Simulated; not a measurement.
**V(100) / 1 layer W(100) / V(100): conductance against the span of the transmission's k-mesh**

Wanted: the least effort in the span of the transmission's k-mesh that serves for the transmission of V(100) / 1 layer W(100) / V(100).

Calculated with an electronic-structure code; plane-wave DFT, PBE, PAW files; ballistic transport by layer matching (Landauer), zero bias.

### Step 1. Set-up

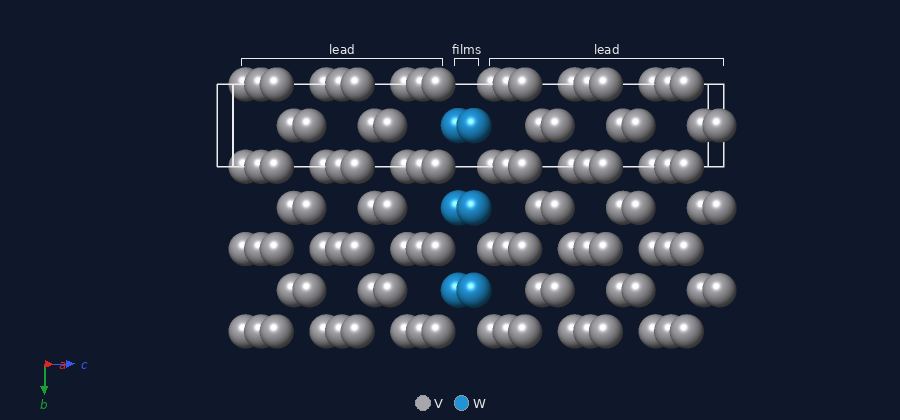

The cell as given, from the side, with the c axis across the page (vanadium grey, tungsten blue). 2×3×1 cells are drawn. Some periodic images of atoms are drawn too.

The cell holds 12 atoms: 11 V and 1 W. Its edges and angles: a = 3.026 Å, b = 3.026 Å, c = 18.374 Å, α = 90.0°, β = 90.0°, γ = 90.0°. It derives from V and W. Regions: lead, 11 atoms (11 V); films, 1 atom (1 W). The structure is stacked along c, and the current runs across the ab planes.

As a file:

```cif
data_structure
_symmetry_space_group_name_H-M 'P 1'
_symmetry_Int_Tables_number 1
_cell_length_a 3.0260
_cell_length_b 3.0260
_cell_length_c 18.3739
_cell_angle_alpha 90.000
_cell_angle_beta 90.000
_cell_angle_gamma 90.000
_cell_volume 168.24
loop_
_atom_site_label
_atom_site_type_symbol
_atom_site_fract_x
_atom_site_fract_y
_atom_site_fract_z
_atom_site_occupancy
V1 V 0.00000 0.00000 0.04117 1
V2 V 0.50000 0.50000 0.12352 1
V3 V 0.00000 0.00000 0.20586 1
V4 V 0.50000 0.50000 0.28821 1
V5 V 0.00000 0.00000 0.37055 1
W6 W 0.50000 0.50000 0.45883 1
V7 V 0.00000 0.00000 0.54710 1
V8 V 0.50000 0.50000 0.62945 1
V9 V 0.00000 0.00000 0.71179 1
V10 V 0.50000 0.50000 0.79414 1
V11 V 0.00000 0.00000 0.87648 1
V12 V 0.50000 0.50000 0.95883 1
```

### Step 2. Rung 1

This rung of a ladder sets the span of the transmission's k-mesh to 10 Å, coarser than advised. Energies from -0.27 to 0.27 eV in steps of 0.036 eV cover the slope of the Fermi function at 300 K, so the program can form a conductance.

Input file input.yaml:

```yaml
crystal:
  lattice:
    - [3.026, 0.0, 0.0]
    - [0.0, 3.026, 0.0]
    - [0.0, 0.0, 18.3738959698]
  atoms:
    - { symbol: V, position: [0.0, 0.0, 0.0411725418] }
    - { symbol: V, position: [0.5, 0.5, 0.1235176254] }
    - { symbol: V, position: [0.0, 0.0, 0.205862709] }
    - { symbol: V, position: [0.5, 0.5, 0.2882077927] }
    - { symbol: V, position: [0.0, 0.0, 0.3705528763] }
    - { symbol: W, position: [0.5, 0.5, 0.4588274582] }
    - { symbol: V, position: [0.0, 0.0, 0.5471020401] }
    - { symbol: V, position: [0.5, 0.5, 0.6294471237] }
    - { symbol: V, position: [0.0, 0.0, 0.7117922073] }
    - { symbol: V, position: [0.5, 0.5, 0.794137291] }
    - { symbol: V, position: [0.0, 0.0, 0.8764823746] }
    - { symbol: V, position: [0.5, 0.5, 0.9588274582] }
kpoints:
  mp_grid: { grid: [10, 10, 2] }
hamiltonian:
  xc: pbe
scf:
  occupations: { method: fermi_dirac, width: 0.1 }
output:
  transmission: { leads: [[0, 1]], kmesh: [4, 4], e_range: [-0.27, 0.27], de: 0.036 }
```

Run with:

```sh
dft run input.yaml --threads 4 --pin off --max-ram 8192MiB --backend cpu --events-out ev --progress --plain --runs-dir out
```

Numbers of over 12 decimals in the logs are rounded to 6 here.

The program printed:

```text
Engine: dft, aarch64-unknown-linux-gnu
Pseudopotentials: kind: paw
Pseudopotential: V, paw, valence charge 13, recommended cutoff 420 eV (normal), V.paw
Pseudopotential: W, paw, valence charge 14, recommended cutoff 420 eV (normal), W.paw
Functional definition: PBE
  parameter kappa = 0.804
  parameter beta = 0.066725
  exchange = pbe_x(kappa = kappa, mu = beta*pi^2/3)
  correlation = pbe_c(beta = beta)
Crystal: 12 atoms, lattice volume = 168.244 Å³
Basis set: ecut = 420 eV, 3229 PW (Γ)
Bands: 95, of which v1, the nominal top of the filled ones, is band 79 counted from 1 (78 counted from 0)
Symmetry: 16 space group operations
Space group: P4/mmm (ITA 123), of the structure as read, at distance tolerance 5.5e-5 Å
k-points: 42 of 200
Non-local potential: V, projectors of the file, l = 0: 3, l = 1: 2, l = 2: 3, l = 3: 1
Non-local potential: W, projectors of the file, l = 0: 3, l = 1: 2, l = 2: 2, l = 3: 1
PAW form: soft (Blöchl's): semilocal exchange-correlation on the pseudo side does not see the compensation charge
PAW one-centre angular grid: V, 590 points (default); XC on 64 Gauss nodes
PAW one-centre angular grid: W, 590 points (default); XC on 64 Gauss nodes
Initial density: superposition of atomic densities (neutral atoms: chi_scale 0, normalization atom), corrected by the library's trained network
Initial wavefunctions: pseudopotential atomic-orbital guess
Functional: x = pbe(κ = 0.804, μ = 0.219515), c = pbe(β = 0.066725)
SCF iter   1: F=—  HF=-42421.710122 eV  |F-HF|=—  |Δ(HF+E_count)|=         —  Δρ=9.09e-3  dr2=1.18e0  ethr=1.77e-3  ⟨swp⟩=5.0  Hψ=14904  notcnv=0
preconditioner: auto → Kerker (q_TF=auto, 2.697 Å⁻¹)  [metal: Δε(μ)=0.004 eV  Ē_g=3.118 eV  σ=0.100 eV  W_gap=0.01  n_scr=58 (ndim 8)  ℏωp=22.4 eV  f_vac=0.000  D(μ)=19.93/eV (n_scr^D=254)]
SCF iter   2: F=—  HF=-42421.697464 eV  |F-HF|=—  |Δ(HF+E_count)|=   1.27e-2  Δρ=4.09e-3  dr2=2.81e-1  ethr=7.51e-4  ⟨swp⟩=1.0  Hψ=4620  notcnv=0
SCF iter   3: F=—  HF=-42421.694044 eV  |F-HF|=—  |Δ(HF+E_count)|=   3.42e-3  Δρ=6.96e-4  dr2=5.55e-4  ethr=1.79e-4  ⟨swp⟩=1.0  Hψ=3990  notcnv=0
SCF iter   4: F=—  HF=-42421.694031 eV  |F-HF|=—  |Δ(HF+E_count)|=   1.29e-5  Δρ=2.78e-4  dr2=1.04e-4  ethr=3.53e-7  ⟨swp⟩=2.1  Hψ=5520  notcnv=0
SCF iter   5: F=—  HF=-42421.694033 eV  |F-HF|=—  |Δ(HF+E_count)|=   2.51e-6  Δρ=1.24e-4  dr2=1.74e-5  ethr=6.62e-8  ⟨swp⟩=1.4  Hψ=4173  notcnv=0
SCF iter   6: F=—  HF=-42421.693973 eV  |F-HF|=—  |Δ(HF+E_count)|=   6.04e-5  Δρ=2.72e-5  dr2=2.34e-6  ethr=1.11e-8  ⟨swp⟩=2.0  Hψ=5003  notcnv=0
SCF iter   7: F=—  HF=-42421.693973 eV  |F-HF|=—  |Δ(HF+E_count)|=   8.14e-8  Δρ=9.42e-6  dr2=1.70e-7  ethr=1.49e-9  ⟨swp⟩=2.0  Hψ=4897  notcnv=0
SCF iter   8: F=-42421.693973 eV  HF=-42421.693973 eV  |F-HF|=1.34e-8  |Δ(HF+E_count)|=   8.27e-9  Δρ=1.90e-6  dr2=1.49e-8  ethr=6.37e-11  ⟨swp⟩=4.8  Hψ=9134  notcnv=0
SCF 1 converged in 8 iterations: F = -42421.693973 eV  dr2 = 1.49e-8
  greatest PAW one-centre occupation: 1.000 electrons in one spin orbital (limit 2), on the V atom at site 6 (counted from 0), in its partial waves of l = 0
transmission: 18 of 144 steps passed
transmission: 34 of 144 steps passed
[...]
transmission: 144 of 144 steps passed
SCF converged after 8 iterations
Free energy (F): -42421.693973 eV
Harris-Foulkes:  -42421.693973 eV  (|F-HF|=1.34e-8)
Internal energy: -42421.046605 eV  (E = F + TS)
E sigma→0 (E₀):  -42421.370289 eV
Entropy (-TS):   -0.647368 eV (-53.947 meV/atom)
Fermi energy:    16.566892 eV
--- Per-component energies (eV) ---
  E_band       = -1743.153559
  E_kinetic    = 4141.925904
  E_local      = -10665.770581  (includes V_loc(G=0)·N_el)
  E_nonlocal   = -502.489493
  E_hartree    = 4817.374098
  E_xc         = -1699.734220
  E_vxc        = -2055.048045  (∫ρ·V_xc dr)
  E_paw        = -20800.228079  (= ΣΔE_a)
  E_vpaw       = -2296.521931  (= ΣTr[D̂ρ^β])
  E_aug_tail   = 0.002803  (compensation charges beyond the density's cutoff)
  E_ewald      = -17712.127036
  E_smearing   = -0.647368  (= −TS)
  E_closure    = -0.000000  (closes the sum)
  Σ components = -42421.693973   (vs F -42421.693973, Δ=0.00e0)
--- Band table (eV; the first three rows and the last of 42) ---
  k-point 0: bands = [... 75 lower, 16.9829, 16.9883, 16.9883, 17.1488, 17.1909, 17.2546, 17.3558, 17.3818, ... 12 higher]
  k-point 1: bands = [... 75 lower, 16.9493, 17.0068, 17.0397, 17.1159, 17.1159, 17.1300, 17.1300, 17.3720, ... 12 higher]
  k-point 2: bands = [... 75 lower, 16.9235, 16.9471, 16.9581, 16.9914, 17.0025, 17.3947, 17.4643, 17.5964, ... 12 higher]
  k-point 41: bands = [... 75 lower, 15.7695, 16.5928, 16.5928, 16.6784, 16.6784, 17.7948, 17.7948, 17.8929, ... 12 higher]
--- Transmission ---
  basis      : 81 plane waves across, 24 finite elements along
  points     : 6, standing for a mesh of 4 x 4
  filling    : by the input's occupations and mesh, since the crystals that have channels conduct as metals do. If one of these is a semiconductor, that mesh has misplaced its level
  energies   : 16 from -0.270000 to 0.270000 eV about the Fermi level, 0.036000 eV apart; the leads are filled to 0.000000 eV, and channels, transmission and decay are at 0.018000 eV
  crystal 0  : V1, at the sites [0, 1], period 1.5130 Å, over 16.64 Å; its Hamiltonian steps by up to 1.2 meV
    offset         : up to 0.0000 Å between an atom of the period and one for which it stands
    filled         : 61.6 meV over the level at which it is neutral
    channels       : 2.187500e0 a spin
    conductance    : 1.8257e15 S/m² at 300 K; may be off by some 0.0 % by where its bands' edges are placed, 60.2 % from the k-mesh, 9.8 % from the distance to neutral
  junction   : crystal 0 to crystal 0, -0.70 to 16.16 Å
    transmission   : 1.917691e0 a spin
    conductance    : 1.5933e15 S/m² at 300 K (2.2555e15 on every other point, 1.5937e15 on every other energy)
    error estimate : 0.0 % from the energy spacing and 0.0 % from band edges of the leads and from resonances (wavevectors taken as independent; lower de), 73.1 % from the k-mesh, 0.7 % from the steps of its leads' Hamiltonians or their offsets (lay more layers), 8.8 % from the distance to neutral
    resistance     : 7.9890e-5 Ω µm² beyond half of each lead's own
```

Wall time 12 s (4 threads of Arm Neoverse V2, shared host); peak memory 0.94 GiB.

Reading the cycles: dr2 is the Hartree energy of the density residual (eV), the measure of convergence; HF is the Harris–Foulkes estimate of the energy, which meets the free energy F at convergence.

The run finished; it serves as a test, and its numbers are not taken as the result.

### Step 3. Rung 2

This rung of a ladder sets the span of the transmission's k-mesh to 20 Å, coarser than advised.

Changes to input.yaml since step 2:

```diff
@@ -25,2 +25,2 @@
 output:
-  transmission: { leads: [[0, 1]], kmesh: [4, 4], e_range: [-0.27, 0.27], de: 0.036 }
+  transmission: { leads: [[0, 1]], kmesh: [8, 8], e_range: [-0.27, 0.27], de: 0.036 }
```

The program printed:

```text
[...]
Crystal: 12 atoms, lattice volume = 168.244 Å³
Basis set: ecut = 420 eV, 3229 PW (Γ)
Bands: 95, of which v1, the nominal top of the filled ones, is band 79 counted from 1 (78 counted from 0)
Symmetry: 16 space group operations
[...]
k-points: 42 of 200
[...]
SCF iter   1: F=—  HF=-42421.710122 eV  |F-HF|=—  |Δ(HF+E_count)|=         —  Δρ=9.09e-3  dr2=1.18e0  ethr=1.77e-3  ⟨swp⟩=5.0  Hψ=14904  notcnv=0
[...]
SCF iter   8: F=-42421.693973 eV  HF=-42421.693973 eV  |F-HF|=1.34e-8  |Δ(HF+E_count)|=   8.27e-9  Δρ=1.90e-6  dr2=1.49e-8  ethr=6.37e-11  ⟨swp⟩=4.8  Hψ=9134  notcnv=0
SCF 1 converged in 8 iterations: F = -42421.693973 eV  dr2 = 1.49e-8
[...]
transmission: 42 of 360 steps passed
transmission: 72 of 360 steps passed
[...]
transmission: 360 of 360 steps passed
SCF converged after 8 iterations
Free energy (F): -42421.693973 eV
[...]
Internal energy: -42421.046605 eV  (E = F + TS)
E sigma→0 (E₀):  -42421.370289 eV
Entropy (-TS):   -0.647368 eV (-53.947 meV/atom)
Fermi energy:    16.566892 eV
[...]
--- Band table (eV; the first three rows and the last of 42) ---
  k-point 0: bands = [... 75 lower, 16.9829, 16.9883, 16.9883, 17.1488, 17.1909, 17.2546, 17.3558, 17.3818, ... 12 higher]
  k-point 1: bands = [... 75 lower, 16.9493, 17.0068, 17.0397, 17.1159, 17.1159, 17.1300, 17.1300, 17.3720, ... 12 higher]
  k-point 2: bands = [... 75 lower, 16.9235, 16.9471, 16.9581, 16.9914, 17.0025, 17.3947, 17.4643, 17.5964, ... 12 higher]
  k-point 41: bands = [... 75 lower, 15.7695, 16.5928, 16.5928, 16.6784, 16.6784, 17.7948, 17.7948, 17.8929, ... 12 higher]
--- Transmission ---
  basis      : 81 plane waves across, 24 finite elements along
  points     : 15, standing for a mesh of 8 x 8
[...]
filled         : 20.1 meV over the level at which it is neutral
    channels       : 2.546875e0 a spin
[...]
slowest decay  : 0.0453 /Å at (0.3750, 0.2500)
  junction   : crystal 0 to crystal 0, -0.70 to 16.16 Å
    transmission   : 1.874481e0 a spin
[...]
resistance     : 1.5760e-4 Ω µm² beyond half of each lead's own
```

It took 18 s on 4 threads; peak memory 0.94 GiB; 66 s of CPU time.

The run finished; it serves as a test, and its numbers are not taken as the result.

### Step 4. Rung 3

This rung of a ladder sets the span of the transmission's k-mesh to 35 Å.

Changes to input.yaml since step 3:

```diff
@@ -25,2 +25,6 @@
 output:
-  transmission: { leads: [[0, 1]], kmesh: [8, 8], e_range: [-0.27, 0.27], de: 0.036 }
+  transmission:
+    leads: [[0, 1]]
+    kmesh: [12, 12]
+    e_range: [-0.27, 0.27]
+    de: 0.036
```

The program printed:

```text
[...]
Crystal: 12 atoms, lattice volume = 168.244 Å³
Basis set: ecut = 420 eV, 3229 PW (Γ)
Bands: 95, of which v1, the nominal top of the filled ones, is band 79 counted from 1 (78 counted from 0)
Symmetry: 16 space group operations
[...]
k-points: 42 of 200
[...]
SCF iter   1: F=—  HF=-42421.710122 eV  |F-HF|=—  |Δ(HF+E_count)|=         —  Δρ=9.09e-3  dr2=1.18e0  ethr=1.77e-3  ⟨swp⟩=5.0  Hψ=14904  notcnv=0
[...]
SCF iter   8: F=-42421.693973 eV  HF=-42421.693973 eV  |F-HF|=1.34e-8  |Δ(HF+E_count)|=   8.27e-9  Δρ=1.90e-6  dr2=1.49e-8  ethr=6.37e-11  ⟨swp⟩=4.8  Hψ=9134  notcnv=0
SCF 1 converged in 8 iterations: F = -42421.693973 eV  dr2 = 1.49e-8
[...]
transmission: 72 of 672 steps passed
transmission: 138 of 672 steps passed
[...]
transmission: 672 of 672 steps passed
SCF converged after 8 iterations
Free energy (F): -42421.693973 eV
[...]
Internal energy: -42421.046605 eV  (E = F + TS)
E sigma→0 (E₀):  -42421.370289 eV
Entropy (-TS):   -0.647368 eV (-53.947 meV/atom)
Fermi energy:    16.566892 eV
[...]
--- Band table (eV; the first three rows and the last of 42) ---
  k-point 0: bands = [... 75 lower, 16.9829, 16.9883, 16.9883, 17.1488, 17.1909, 17.2546, 17.3558, 17.3818, ... 12 higher]
  k-point 1: bands = [... 75 lower, 16.9493, 17.0068, 17.0397, 17.1159, 17.1159, 17.1300, 17.1300, 17.3720, ... 12 higher]
  k-point 2: bands = [... 75 lower, 16.9235, 16.9471, 16.9581, 16.9914, 17.0025, 17.3947, 17.4643, 17.5964, ... 12 higher]
  k-point 41: bands = [... 75 lower, 15.7695, 16.5928, 16.5928, 16.6784, 16.6784, 17.7948, 17.7948, 17.8929, ... 12 higher]
--- Transmission ---
  basis      : 81 plane waves across, 24 finite elements along
  points     : 28, standing for a mesh of 12 x 12
[...]
filled         : 21.2 meV over the level at which it is neutral
    channels       : 2.409722e0 a spin
[...]
slowest decay  : 0.1483 /Å at (0.4167, 0.2500)
  junction   : crystal 0 to crystal 0, -0.70 to 16.16 Å
    transmission   : 1.904307e0 a spin
[...]
resistance     : 1.3939e-4 Ω µm² beyond half of each lead's own
```

The job ended after 28 s (4 threads; peak memory 0.94 GiB; 1.7 min of CPU time).

This run has no spin polarisation, although V can carry a moment.

Numbers from this step:

- free energy: -42421.6940 eV
- energy at zero smearing: -42421.3703 eV
- Fermi energy: 16.57 eV
- cell area: 9.157 Å²
- step of the lead's potential: 1.2 meV
- ballistic conductance of the lead: 2.05e15 S/m²
- estimated errors of the lead's conductance: 0, 12.9, 1.6 % (band edges, k-mesh, distance from neutral)
- lead conductance per cell: 2.425 G₀
- conductance of the junction: 1.60e15 S/m²
- junction conductance per cell: 1.886 G₀
- estimated errors of the junction's conductance: 0.4, 0, 14.3, 0.5, 0.8 % (energy step, band edges, k-mesh, leads' steps, distance from neutral)
- area resistance that the stack adds (contact term taken off, spin by spin): 0.1394 fΩ m²

Per spin. The transmission, zone mean by energy, zero at the Fermi level:

| energy (eV) | transmission, zone mean |
| --- | --- |
| -0.270 | 1.81 |
| -0.234 | 2.04 |
| -0.198 | 2.06 |
| -0.162 | 2.14 |
| -0.126 | 2.08 |
| -0.090 | 1.97 |
| -0.054 | 1.91 |
| -0.018 | 1.89 |
| 0.018 | 1.90 |
| 0.054 | 1.84 |
| 0.090 | 1.80 |
| 0.126 | 1.76 |
| 0.162 | 1.74 |
| 0.198 | 1.62 |
| 0.234 | 1.55 |
| 0.270 | 1.47 |

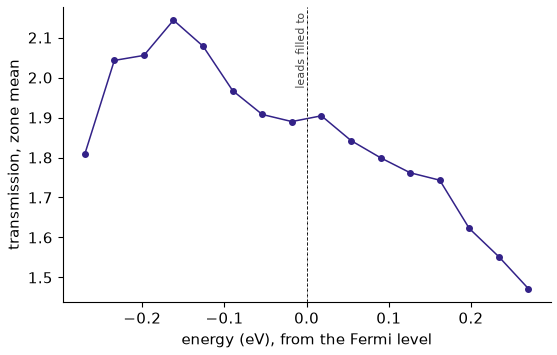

Transmission, zone mean against energy.

The lead's potential steps by 1.2 meV from period to period, small in itself. The program estimates the junction's conductance to 14 % from the k-mesh, 0.8 % from the leads' distance from neutral and 0.5 % from their steps.

### Step 5. Rung 4

This rung of a ladder sets the span of the transmission's k-mesh to 60 Å.

Changes to input.yaml since step 4:

```diff
@@ -27,3 +27,3 @@
     leads: [[0, 1]]
-    kmesh: [12, 12]
+    kmesh: [20, 20]
     e_range: [-0.27, 0.27]
```

The program printed:

```text
[...]
Crystal: 12 atoms, lattice volume = 168.244 Å³
Basis set: ecut = 420 eV, 3229 PW (Γ)
Bands: 95, of which v1, the nominal top of the filled ones, is band 79 counted from 1 (78 counted from 0)
Symmetry: 16 space group operations
[...]
k-points: 42 of 200
[...]
--- Transmission ---
  basis      : 81 plane waves across, 24 finite elements along
  points     : 66, standing for a mesh of 20 x 20
[...]
filled         : 19.3 meV over the level at which it is neutral
    channels       : 2.467500e0 a spin
[...]
slowest decay  : 0.0797 /Å at (0.4500, 0.2500)
  junction   : crystal 0 to crystal 0, -0.70 to 16.16 Å
    transmission   : 1.879323e0 a spin
[...]
resistance     : 1.4827e-4 Ω µm² beyond half of each lead's own
[key lines of the parts left out:]
SCF converged after 8 iterations
Free energy (F): -42421.693973 eV
Fermi energy:    16.566892 eV
```

The job ended after 55 s (4 threads; peak memory 0.94 GiB).

This step gave:

```
ballistic conductance of the lead                                          : 2.12e15 S/m²
estimated errors of the lead's conductance                                 : 0, 5.2, 2 % (band edges, k-mesh, distance from neutral)
lead conductance per cell                                                  : 2.500 G₀
conductance of the junction                                                : 1.61e15 S/m²
junction conductance per cell                                              : 1.903 G₀
estimated errors of the junction's conductance                             : 0.3, 0.7, 4.6, 0.4, 1.4 % (energy step, band edges, k-mesh, leads' steps, distance from neutral)
area resistance that the stack adds (contact term taken off, spin by spin) : 0.1483 fΩ m²
```

The conductance of the junction is 1.6e15 S/m², 0.92 % over the 1.6e15 S/m² of the last finished run, within the error estimates, leads' steps apart, of 14 and 4.6 %.

### Step 6. Rung 5

This rung of a ladder sets the span of the transmission's k-mesh to 100 Å.

Changes to input.yaml since step 5:

```diff
@@ -27,3 +27,3 @@
     leads: [[0, 1]]
-    kmesh: [20, 20]
+    kmesh: [34, 34]
     e_range: [-0.27, 0.27]
```

The program printed:

```text
[...]
Crystal: 12 atoms, lattice volume = 168.244 Å³
Basis set: ecut = 420 eV, 3229 PW (Γ)
Bands: 95, of which v1, the nominal top of the filled ones, is band 79 counted from 1 (78 counted from 0)
Symmetry: 16 space group operations
[...]
k-points: 42 of 200
[...]
--- Transmission ---
  basis      : 81 plane waves across, 24 finite elements along
  points     : 171, standing for a mesh of 34 x 34
[...]
filled         : 19.7 meV over the level at which it is neutral
    channels       : 2.431661e0 a spin
[...]
slowest decay  : 0.0116 /Å at (0.4706, 0.2941)
  junction   : crystal 0 to crystal 0, -0.70 to 16.16 Å
    transmission   : 1.870567e0 a spin
[...]
resistance     : 1.4659e-4 Ω µm² beyond half of each lead's own
[key lines of the parts left out:]
SCF converged after 8 iterations
Free energy (F): -42421.693973 eV
Fermi energy:    16.566892 eV
```

Wall time 2.2 min (4 threads); peak memory 0.94 GiB; 7.9 min of CPU time.

Numbers from this step:

| Item | Value |
| --- | --- |
| ballistic conductance of the lead | 2.10e15 S/m² |
| estimated errors of the lead's conductance | 0, 1.8, 2 % (band edges, k-mesh, distance from neutral) |
| lead conductance per cell | 2.483 G₀ |
| junction conductance per cell | 1.898 G₀ |
| estimated errors of the junction's conductance | 0.1, 0.3, 1.7, 0.4, 1.2 % (energy step, band edges, k-mesh, leads' steps, distance from neutral) |
| area resistance that the stack adds (contact term taken off, spin by spin) | 0.1466 fΩ m² |

Per spin. Table of transmission, zone mean by energy, zero at the Fermi level:

| energy (eV) | transmission, zone mean |
| --- | --- |
| -0.270 | 1.83 |
| -0.234 | 1.98 |
| -0.198 | 2.03 |
| -0.162 | 2.06 |
| -0.126 | 2.04 |
| -0.090 | 2.02 |
| -0.054 | 1.95 |
| -0.018 | 1.92 |
| 0.018 | 1.87 |
| 0.054 | 1.84 |
| 0.090 | 1.79 |
| 0.126 | 1.73 |
| 0.162 | 1.69 |
| 0.198 | 1.63 |
| 0.234 | 1.57 |
| 0.270 | 1.49 |

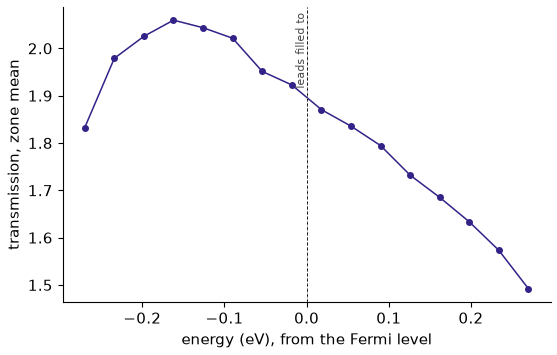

Transmission, zone mean against energy.

The conductance of the junction is 1.6e15 S/m², 0.24 % under the 1.6e15 S/m² of the last finished run, within the error estimates, leads' steps apart, of 4.6 and 1.7 %.

(Part 1 of 2 ends here.)

[Logs are printed without paths, hosts, clocks, repeated set-up lines and the standing remarks that a program may print on its own settings, such as how far it seeks lower states.]

[Hosts, paths, dates, database ids (printed as entryN), source tags and the programs' standing remarks are cut or masked in the printed files.]
